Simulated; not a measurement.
System: LiTlS2, space group P-4m2 (No. 115), 4 atoms in the cell, relaxed with r2SCAN; a = 4.067 Å, c = 5.719 Å (tetragonal axes). Starting point: PBE, built-in PAW set, no spin polarisation, no spin-orbit coupling, 4×4×4 k mesh, 420 eV cutoff, fixed occupations. Many-body step: G0W0 with empty bands 282, screening cutoff 120 eV and frequency treatment contour deformation.

In PBE the smallest gap over these k points is 0.92 eV, with direct gaps of 0.92 eV at Γ, 1.79 eV at R and 3.08 eV at X.

### What does G0W0 give?

Over the k points computed, the smallest gap goes from 0.92 eV in PBE to 1.70 eV in G0W0, a change of +0.78 eV (+85 %). Counted from the valence top, the lowest empty level moves by +0.78 eV at Γ, +0.86 eV at R and +0.99 eV at X; over all 10 points computed the shifts run from +0.78 to +1.00 eV: a spread of 0.22 eV on a mean of 0.91 eV, so one scissor shift describes them only roughly. The top filled level also moves against the valence top, by −0.11 eV at M. The quasiparticle weight (renormalisation factor) lies between 0.68 and 0.75 for the top filled and first empty levels.

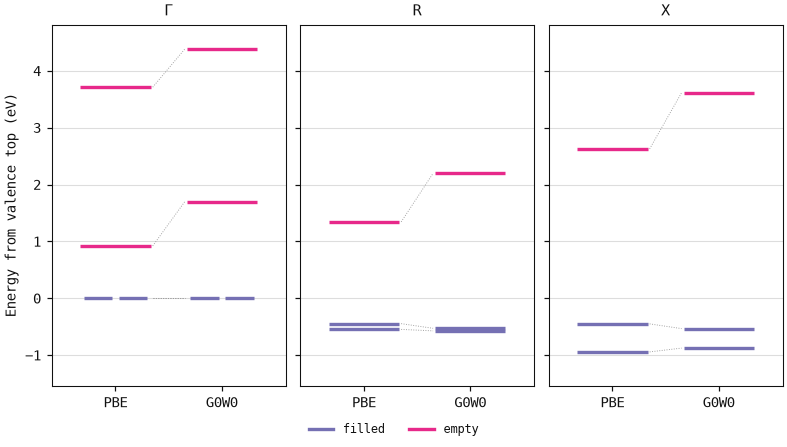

Levels at Γ, R and X in PBE and in G0W0, each set counted from its own valence top.

```
k point  PBE direct gap (eV)  G0W0 direct gap (eV)
      Γ                 0.92                  1.70
      R                 1.79                  2.73
      X                 3.08                  4.15
```

The filled d shell of Tl makes such GW gaps lie low. The GW screening of so narrow a gap isn't settled on this k mesh. Spin-orbit coupling is left out, which matters for Tl. The cell was built from a prototype, and whether it is the stable form of this composition wasn't checked. Bands, cutoffs and mesh are finite, so these values aren't at the basis limit.

Cost: the run behind this (4 atoms in its input) took 7.8 min on 2 threads of Arm Neoverse N1, with a peak memory of 0.94 GiB. Launch command: `dft run input.yaml --threads 2 --pin off --max-ram 2211MiB --backend cpu --events-out ev --progress --plain --runs-dir out`. The host was shared with other jobs. The program was a development build.
